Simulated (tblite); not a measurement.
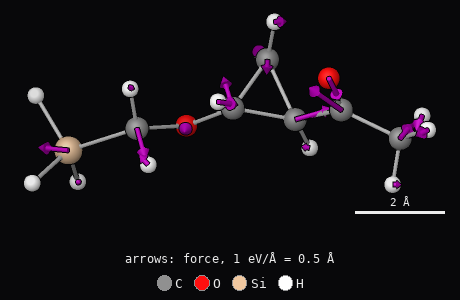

Starting geometry of C6H12O2Si with the computed forces as purple arrows. A ball-and-stick model, seen at a tilt.

All numbers below come from tblite, GFN2-xTB geometry optimisation, gas phase. 

Is this structure relaxed? If not, where do the atoms go?

It isn't relaxed: the largest force vector, on a C atom, is 2.89 eV/Å. The final displacements have little in common with the starting forces (cosine between the two patterns 0.09). An H atom moves most after the best rigid fit: 1.29 Å. Largest moves by element: H 1.29 Å, C 0.87 Å, O 0.80 Å, Si 0.54 Å. Some distances before and after: C–Si 1.848 → 1.906 Å, C–C 1.480 → 1.532 Å, C–C 1.520 → 1.478 Å, C–H 1.129 → 1.088 Å. Among the angles between lasting bonds that change: C–C–C 108.3° → 119.0°, C–C–O 108.8° → 118.9°, C–O–C 104.5° → 113.7°. Among other motions, torsion angles change about C–O by about 60°, C–Si by about 30°. The energy falls by 100.2 kJ/mol in 183 geometry steps. The run took 1.6 s on 1 thread of Arm Neoverse V1 (shared host).
